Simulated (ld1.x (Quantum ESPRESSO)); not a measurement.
# Pseudopotential generation for zinc: PAW, PBE

Aim: build the potential from the settings below, then test how well it stands in for the atom: other configurations, scattering, ghost states and the plane-wave cutoff that it needs.

Method: ld1.x (Quantum ESPRESSO) 7.5, PBE, scalar-relativistic.

**1. The atom and the settings**

Typed settings, in words:

| Property | Result |
| --- | --- |
| element | zinc (Zn, Z = 30) |
| type | PAW |
| frozen core | [Ne] |
| valence charge | 20 |
| reference configuration | 3s2 3p6 3d10 4s1 4p0 (charge +1) |
| partial waves | 3s (bound): rcut 0.95, rcutus 1.15 bohr; 4s (bound): rcut 0.95, rcutus 1.15 bohr; 3p (bound): rcut 1.00, rcutus 1.10 bohr; 4p (bound, empty): rcut 1.00, rcutus 1.10 bohr; 3d (bound): rcut 0.85, rcutus 1.15 bohr; 3d channel at 1.65 Ry: rcut 0.85, rcutus 1.15 bohr |
| local potential | all-electron potential smoothed inside 1.05 bohr (lloc = -2) |
| core correction | Bessel-smoothed model core, default radius (core density twice the valence density) |
| augmentation charge | BESSEL, radius 0.80 bohr |

**2. Generation**

Contents of Zn.in:

```
 &input
   title='Zn', zed=30., rel=1, dft='PBE', iswitch=3,
   config='[Ar] 3d10 4s1 4p0',
   nld=3, rlderiv=1.25, eminld=-12.0, emaxld=5.0, deld=0.04
 /
 &inputp
   pseudotype=3, lpaw=.true., tm=.true., lloc=-2, rcloc=1.05,
   nlcc=.true., new_core_ps=.true.,
   which_augfun='BESSEL', rmatch_augfun=0.80,
   file_pseudopw='Zn.UPF', file_wfcaegen='ae.wfc', file_wfcncgen='nc.wfc', file_beta='beta', file_chi='chi', file_wfcusgen='us.wfc'
 /
6
3S  1  0   2.00   0.00  0.95  1.15  0.0
4S  2  0   1.00   0.00  0.95  1.15  0.0
3P  2  1   6.00   0.00  1.00  1.10  0.0
4P  3  1   0.00   0.00  1.00  1.10  0.0
3D  3  2  10.00   0.00  0.85  1.15  0.0
3D  3  2   0.00   1.65  0.85  1.15  0.0
 &test
   configts(1)='3s2 3p6 3d10 4s1 4p0'
 /
```

Started as:

```bash
ld1.x < Zn.in > Zn.out
```

Output in Zn.out (without the banner and most projector matrices):

```text
     Program LD1 v.7.5
     --------------------------- All-electron run ----------------------------

     Zn
     scalar relativistic calculation

     atomic number is 30.00
     dft =PBE   lsd =0 sic =0 latt =0  beta=0.20 tr2=1.0E-14
     Exchange-correlation= PBE
                           (   1   4   3   4   0   0   0)
     mesh =1201 r(mesh) =  99.36527 a.u. xmin = -7.00 dx = 0.01250
     1 Ry =  13.60569312 eV, c = 137.03599908

     n l     nl                  e(Ry)          e(Ha)          e(eV)
     1 0     1S 1( 2.00)      -700.8427      -350.4213     -9535.4506
     2 0     2S 1( 2.00)       -85.8347       -42.9173     -1167.8400
     2 1     2P 1( 6.00)       -74.4948       -37.2474     -1013.5532
     3 0     3S 1( 2.00)       -10.2090        -5.1045      -138.8999
     3 1     3P 1( 6.00)        -6.8416        -3.4208       -93.0845
     3 2     3D 1(10.00)        -1.4523        -0.7262       -19.7601
     4 0     4S 1( 1.00)        -1.0288        -0.5144       -13.9976
     4 1     4P 1( 0.00)        -0.5716        -0.2858        -7.7776

     final scf error:  7.7E-15 reached in  33 iterations

     Etot =   -3591.314101 Ry,   -1795.657050 Ha,  -48862.317563 eV

     Ekin =    3648.525534 Ry,    1824.262767 Ha,   49640.718766 eV
     Encl =   -8633.944473 Ry,   -4316.972237 Ha, -117470.798947 eV
     Eh   =    1536.713277 Ry,     768.356639 Ha,   20908.049269 eV
     Exc  =    -142.608439 Ry,     -71.304219 Ha,   -1940.286651 eV

     normalization and overlap integrals

     s(1S/1S) =  1.000000  <r> =   0.0503  <r2> =    0.0034  r(max) =   0.0329
     s(2S/2S) =  1.000000  <r> =   0.2262  <r2> =    0.0604  r(max) =   0.1894
     s(2P/2P) =  1.000000  <r> =   0.1983  <r2> =    0.0482  r(max) =   0.1513
     s(3S/3S) =  1.000000  <r> =   0.6813  <r2> =    0.5366  r(max) =   0.5908
     s(3P/3P) =  1.000000  <r> =   0.7137  <r2> =    0.6021  r(max) =   0.5908
     s(3D/3D) =  1.000000  <r> =   0.8969  <r2> =    1.0766  r(max) =   0.5691
     s(4S/4S) =  1.000000  <r> =   2.4011  <r2> =    6.6447  r(max) =   1.9864
     s(4P/4P) =  1.000000  <r> =   3.1548  <r2> =   11.5875  r(max) =   2.5505

     ------------------------ End of All-electron run ------------------------

     --------------------- Generating PAW atomic setup --------------------

      Generating local potential from pseudized AE potential:
      Matching radius rcloc =   1.0500
      Enforcing V''(0)=0 (lloc=-2)

      Local pseudo, rcloc= 1.050 Estimated cut-off energy=    28.91 Ry

      Computing core charge for nlcc:

       r > 0.31 : true rho core
      Core charge pseudized with two Bessel functions
      Integrated core pseudo-charge :   7.67
      Wfc-us  3S rcutus= 1.160  Estimated cut-off energy=    40.43 Ry
      Wfc-us  4S rcutus= 1.160  Estimated cut-off energy=    82.90 Ry
      Wfc-us  3P rcutus= 1.104  Estimated cut-off energy=    68.42 Ry
      Wfc-us  4P rcutus= 1.104  Estimated cut-off energy=   125.33 Ry
      Wfc-us  3D rcutus= 1.160  Estimated cut-off energy=    85.95 Ry
      Wfc-us  3D rcutus= 1.160  Estimated cut-off energy=   141.02 Ry

     Required augmentation: BESSEL   radius:    0.800000
     Suggested rho cutoff for augmentation: 152.23 Ry

     Estimated PAW energy = -549.134512 Ryd

     The PAW screened D coefficients
    -0.61768     1.20876     0.00000     0.00000     0.00000     0.00000
     1.20876     0.15854     0.00000     0.00000     0.00000     0.00000
     0.00000     0.00000    -5.67237    -1.03637     0.00000     0.00000
     0.00000     0.00000    -1.03637    -0.51676     0.00000     0.00000
     0.00000     0.00000     0.00000     0.00000    -3.34375    -2.28598
     0.00000     0.00000     0.00000     0.00000    -2.28598    -2.25109

     The PAW descreened D coefficients (US)
    -2.57249    -1.98859     0.00000     0.00000     0.00000     0.00000
    -1.98859    -1.74998     0.00000     0.00000     0.00000     0.00000
     0.00000     0.00000    -1.96415    -1.49473     0.00000     0.00000
     0.00000     0.00000    -1.49473    -0.92392     0.00000     0.00000
     0.00000     0.00000     0.00000     0.00000     3.04805     1.07964
     0.00000     0.00000     0.00000     0.00000     1.07964    -0.59167

     ------------------- End of pseudopotential generation -------------------

     [... the all-electron block is printed once more ...]


     Computing logarithmic derivative in   1.24306
     Computing logarithmic derivative in   1.24306
     Computing the partial wave expansion
     R is outside the sphere for l=    0 j= 0.00
     R is outside the sphere for l=    0 j= 0.00
     R is outside the sphere for l=    1 j= 0.00
     R is outside the sphere for l=    1 j= 0.00
     R is outside the sphere for l=    2 j= 0.00
     R is outside the sphere for l=    2 j= 0.00

     ---------------------- Testing the pseudopotential ----------------------

     Zn
     scalar relativistic calculation

     atomic number is 30.00   valence charge is 20.00
     dft = SLA  PW   PBX  PBC   lsd =0 sic =0 latt =0  beta=0.20 tr2=1.0E-14
     mesh =1201 r(mesh) =  99.36527 xmin = -7.00 dx = 0.01250

     n l     nl             e AE (Ry)        e PS (Ry)    De AE-PS (Ry)
     1 0     3S   1( 2.00)      -10.20896      -10.20892       -0.00004
     2 1     3P   1( 6.00)       -6.84159       -6.84156       -0.00003
     3 2     3D   1(10.00)       -1.45234       -1.45232       -0.00002
     2 0     4S   1( 1.00)       -1.02881       -1.02879       -0.00001
     3 1     4P   1( 0.00)       -0.57164       -0.57163       -0.00001

     eps = 2.2E-17  iter =  6

     Etot =   -3591.314101 Ry,   -1795.657050 Ha,  -48862.317563 eV
     Etotps =  -549.134555 Ry,    -274.567278 Ha,   -7471.356240 eV

     Ekin =     501.709329 Ry,     250.854664 Ha,    6826.103167 eV
     Encl =   -1297.123886 Ry,    -648.561943 Ha,  -17648.269539 eV
     Ehrt =     388.888570 Ry,     194.444285 Ha,    5291.098543 eV
     Ecxc =    -142.608568 Ry,     -71.304284 Ha,   -1940.288411 eV
     (Ecc =     -48.500323 Ry,     -24.250162 Ha,    -659.880514 eV)

     ---------------------- End of pseudopotential test ----------------------
```

Wall time 2 s (1 thread, shared host). This counts the later configuration tests of the new file too.

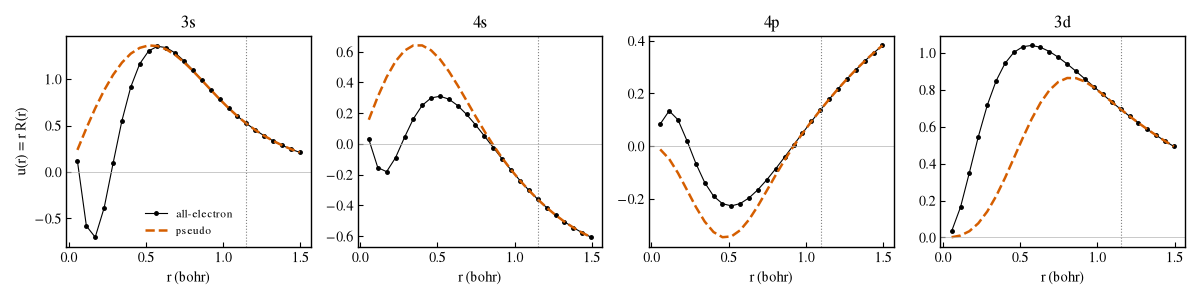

All-electron and pseudo partial waves (3s, 4s, 4p, 3d), with the matching radii dotted. The curves join 26 sampled radii, too few to resolve the innermost nodes.

[end of part 1 of 2]
